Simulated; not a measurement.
## Nudged elastic band, with input and output: CH₇BFN (part 2 of 2)

CH₇BFN; RKS B3LYP/6-31G*. One setting was made poor on purpose. It belongs to a series of runs on one base structure; here: band between the two ends.

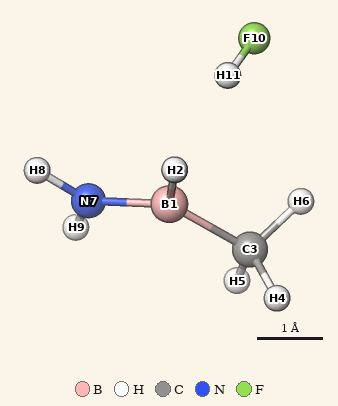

The input geometry (ball-and-stick view, seen at a tilt; atoms are numbered from 1 in the order of the input).

The last band as extended XYZ, continued
```
11
Properties=species:S:1:pos:R:3:forces:R:3 image=5 energy=-6034.70561
B    -0.0694    0.4685   -0.1748   -0.0462   1.3374  -0.4043
H    -0.1042    0.2082    1.3602   -0.0138   0.2181   0.9010
C     1.3496   -0.0799   -0.6873   -0.0735   0.3899  -0.0319
H     1.4683   -1.1689   -0.8443   -0.5250   0.2951   0.2715
H     1.4711    0.3654   -1.6847    0.2416   0.1145  -0.0456
H     2.2107    0.2316   -0.0868   -0.0491   0.2061  -0.0102
N    -1.2506   -0.2013   -0.6246   -0.1061   0.2864   0.0499
H    -1.3041   -0.5462   -1.5822    0.1952  -0.1263   0.4489
H    -2.1581    0.0931   -0.2890   -0.0741   0.2147  -0.1460
F    -0.2083    1.9917    0.2092    0.3161  -1.3160  -1.5446
H    -0.1616    1.0216    1.3439    0.1348  -1.6199   0.5112
11
Properties=species:S:1:pos:R:3:forces:R:3 image=6 energy=-6036.85135
B    -0.0797    0.6232   -0.5874    0.0098   0.0365  -0.0678
H    -0.1429    0.0836    2.1082   -0.0053  -0.0185   0.1403
C     1.3500    0.0303   -0.8921   -0.0053   0.0261  -0.0405
H     1.3588   -1.0594   -1.0088   -0.0227   0.0121  -0.0238
H     1.7463    0.4644   -1.8194    0.0501   0.0047  -0.0213
H     2.0623    0.2901   -0.0998   -0.0259   0.0081   0.0000
N    -1.2749   -0.0743   -0.8163   -0.0022   0.0316  -0.0370
H    -1.3061   -0.9778   -1.2615   -0.0056  -0.0826   0.0574
H    -2.1821    0.3083   -0.5888   -0.0107   0.0390  -0.0599
F    -0.1821    1.8800   -0.0893    0.0044  -0.0227  -0.0666
H    -0.1062    0.8154    1.9949    0.0134  -0.0343   0.1191
11
Properties=species:S:1:pos:R:3:forces:R:3 image=7 energy=-6036.94837
B    -0.0937    0.5113   -0.6806    0.0021  -0.0088   0.0012
H    -0.1004    0.5609    3.0248    0.0002   0.0084   0.0162
C     1.3519    0.0059   -1.0532   -0.0008   0.0014  -0.0029
H     1.3634   -0.9720   -1.5466   -0.0001   0.0009  -0.0090
H     1.8501    0.7227   -1.7192    0.0023   0.0030   0.0004
H     1.9781   -0.0617   -0.1544   -0.0017  -0.0056  -0.0022
N    -1.2764   -0.1574   -1.0287   -0.0003   0.0040  -0.0020
H    -1.2908   -1.0238   -1.5448    0.0001  -0.0015  -0.0048
H    -2.1906    0.1901   -0.7725   -0.0006  -0.0032  -0.0041
F    -0.2225    1.6617    0.0247   -0.0005  -0.0008   0.0004
H    -0.1259    0.9461    2.3902   -0.0007   0.0023   0.0069
11
Properties=species:S:1:pos:R:3:forces:R:3 image=8 energy=-6036.96318
B    -0.1008    0.3147   -0.6687    0.0016  -0.0018  -0.0010
H    -0.0952    1.1628    3.5437   -0.0001   0.0001  -0.0048
C     1.3516   -0.0316   -1.1729   -0.0111   0.0038   0.0011
H     1.3709   -0.7459   -2.0030    0.0005  -0.0035  -0.0045
H     1.8723    0.8778   -1.4995    0.0036   0.0038  -0.0012
H     1.9521   -0.4502   -0.3552    0.0054  -0.0035   0.0056
N    -1.2732   -0.2289   -1.2137   -0.0024  -0.0048  -0.0050
H    -1.2735   -0.8877   -1.9779   -0.0008   0.0077   0.0083
H    -2.1934    0.0101   -0.8698    0.0033  -0.0024  -0.0026
F    -0.2468    1.1903    0.3557   -0.0003   0.0006  -0.0023
H    -0.1206    1.1724    2.8010    0.0003   0.0000   0.0063
```

This output came from the following input.

Input file
```yaml
crystal:
  periodic: [false, false, false]
  atoms:
    - { symbol: B, position_ang: [-0.117146, -0.215106, -0.184071] }
    - { symbol: H, position_ang: [-0.206865, -0.456168, 1.000333] }
    - { symbol: C, position_ang: [1.288868, 0.022497, -0.84656] }
    - { symbol: H, position_ang: [1.965281, -0.822697, -0.658066] }
    - { symbol: H, position_ang: [1.25155, 0.192079, -1.929977] }
    - { symbol: H, position_ang: [1.757617, 0.90087, -0.381602] }
    - { symbol: "N", position_ang: [-1.322141, -0.183164, -0.883116] }
    - { symbol: H, position_ang: [-2.225036, -0.315655, -0.449084] }
    - { symbol: H, position_ang: [-1.377202, 0.002655, -1.876408] }
    - { symbol: F, position_ang: [0.197122, 2.09021, 1.53542] }
    - { symbol: H, position_ang: [0.031255, 1.168278, 1.61273] }
basis:
  gaussian: { orbitals: "6-31G*" }
hamiltonian:
  xc: b3lyp
neb:
  order_check: false
  images: 7
  f_tol: 0.2
  max_iterations: 56
  final_atoms:
    - { symbol: B, position_ang: [-0.10084665, 0.314724, -0.66867594] }
    - { symbol: H, position_ang: [-0.09516999, 1.16280221, 3.54372033] }
    - { symbol: C, position_ang: [1.35157398, -0.0315755, -1.17291926] }
    - { symbol: H, position_ang: [1.37091528, -0.74590953, -2.00302613] }
    - { symbol: H, position_ang: [1.87233491, 0.87774985, -1.49954299] }
    - { symbol: H, position_ang: [1.95210278, -0.4501883, -0.35518117] }
    - { symbol: "N", position_ang: [-1.27323051, -0.22888071, -1.21374016] }
    - { symbol: H, position_ang: [-1.27350842, -0.88771486, -1.9778905] }
    - { symbol: H, position_ang: [-2.19343241, 0.01008152, -0.86979158] }
    - { symbol: F, position_ang: [-0.24680471, 1.19030086, 0.35565467] }
    - { symbol: H, position_ang: [-0.12063127, 1.17240946, 2.80099172] }
  initial_path:
    images:
      - { positions_ang: [[-0.117146, -0.215106, -0.184071], [-0.206865, -0.456168, 1.000333], [1.288868, 0.022497, -0.84656], [1.965281, -0.822697, -0.658066], [1.25155, 0.192079, -1.929977], [1.757617, 0.90087, -0.381602], [-1.322141, -0.183164, -0.883116], [-2.225036, -0.315655, -0.449084], [-1.377202, 0.002655, -1.876408], [0.197122, 2.09021, 1.53542], [0.031255, 1.168278, 1.61273]] }
      - { positions_ang: [[-0.08709592, -0.15930578, -0.13622444], [-0.15739316, -0.32541572, 1.13678657], [1.31526717, 0.01966346, -0.83055245], [1.91154933, -0.87514063, -0.72110817], [1.25203097, 0.26357183, -1.89238221], [1.85478898, 0.82313816, -0.33782587], [-1.32479685, -0.15087424, -0.85642372], [-2.16444281, -0.45724697, -0.49959881], [-1.43200978, 0.18487717, -1.76667464], [0.08784616, 1.95391056, 1.26604737], [-0.01244108, 1.10662116, 1.57755537]] }
      - { positions_ang: [[-0.05704584, -0.10350557, -0.08837789], [-0.10792132, -0.19466344, 1.27324014], [1.34166634, 0.01682992, -0.8145449], [1.85781766, -0.92758425, -0.78415033], [1.25251194, 0.33506466, -1.85478742], [1.95196096, 0.74540631, -0.29404975], [-1.32745269, -0.11858448, -0.82973144], [-2.10384963, -0.59883893, -0.55011362], [-1.48681757, 0.36709935, -1.65694129], [-0.02142968, 1.81761112, 0.99667474], [-0.05613717, 1.04496432, 1.54238074]] }
      - { positions_ang: [[-0.02699577, -0.04770535, -0.04053133], [-0.05844949, -0.06391117, 1.40969372], [1.3680655, 0.01399638, -0.79853734], [1.804086, -0.98002788, -0.8471925], [1.25299292, 0.40655748, -1.81719263], [2.04913294, 0.66767447, -0.25027362], [-1.33010854, -0.08629472, -0.80303916], [-2.04325644, -0.7404309, -0.60062843], [-1.54162535, 0.54932152, -1.54720793], [-0.13070553, 1.68131169, 0.72730212], [-0.09983325, 0.98330748, 1.50720611]] }
      - { positions_ang: [[0.00305431, 0.00809486, 0.00731523], [-0.00897765, 0.06684111, 1.54614729], [1.39446467, 0.01116284, -0.78252979], [1.75035433, -1.03247151, -0.91023466], [1.25347389, 0.47805031, -1.77959784], [2.14630493, 0.58994262, -0.20649749], [-1.33276439, -0.05400496, -0.77634688], [-1.98266325, -0.88202286, -0.65114324], [-1.59643313, 0.73154369, -1.43747458], [-0.23998137, 1.54501225, 0.45792949], [-0.14352934, 0.92165064, 1.47203148]] }
      - { positions_ang: [[-0.02292093, 0.08475215, -0.16168256], [-0.03052573, 0.34083139, 2.04554055], [1.383742, 0.00047826, -0.88012716], [1.65549457, -0.96083101, -1.18343253], [1.40818914, 0.5779752, -1.70958413], [2.09775439, 0.32990989, -0.24366841], [-1.31788092, -0.0977239, -0.8856952], [-1.80537455, -0.88344586, -0.98283005], [-1.74568295, 0.55117815, -1.29555383], [-0.2416872, 1.4563344, 0.43236079], [-0.13780482, 0.98434035, 1.80427154]] }
      - { positions_ang: [[-0.04889617, 0.16140943, -0.33068036], [-0.05207382, 0.61482166, 2.54493381], [1.37301932, -0.01020633, -0.97772453], [1.56063481, -0.88919052, -1.4566304], [1.5629044, 0.67790008, -1.63957041], [2.04920385, 0.06987716, -0.28083933], [-1.30299745, -0.14144284, -0.99504352], [-1.62808584, -0.88486886, -1.31451687], [-1.89493277, 0.37081261, -1.15363308], [-0.24339304, 1.36765656, 0.40679208], [-0.1320803, 1.04703005, 2.1365116]] }
      - { positions_ang: [[-0.07487141, 0.23806672, -0.49967815], [-0.0736219, 0.88881194, 3.04432707], [1.36229665, -0.02089092, -1.07532189], [1.46577505, -0.81755002, -1.72982827], [1.71761966, 0.77782496, -1.5695567], [2.00065332, -0.19015557, -0.31801025], [-1.28811398, -0.18516177, -1.10439184], [-1.45079713, -0.88629186, -1.64620368], [-2.04418259, 0.19044706, -1.01171233], [-0.24509887, 1.27897871, 0.38122338], [-0.12635579, 1.10971976, 2.46875166]] }
      - { positions_ang: [[-0.10084665, 0.314724, -0.66867594], [-0.09516999, 1.16280221, 3.54372033], [1.35157398, -0.0315755, -1.17291926], [1.37091528, -0.74590953, -2.00302613], [1.87233491, 0.87774985, -1.49954299], [1.95210278, -0.4501883, -0.35518117], [-1.27323051, -0.22888071, -1.21374016], [-1.27350842, -0.88771486, -1.9778905], [-2.19343241, 0.01008152, -0.86979158], [-0.24680471, 1.19030086, 0.35565467], [-0.12063127, 1.17240946, 2.80099172]] }
```

Launch command:
```bash
dft run input.yaml --threads 1 --pin off --max-ram 2048MiB --backend cpu --events-out ev --progress --plain --runs-dir out
```

Results in brief

```csv
quantity,value
outcome,converged
"highest image above the start",1.192 eV
"highest image above the end",2.725 eV
hardware,"1 thread of Arm Neoverse V2, 24 GiB of memory available, shared host"
wall time,7 min
peak memory,0.16 GiB
```

Remarks

A deliberately poor setting: loose force. Whether the highest image is a saddle point, and of what order, was not checked.
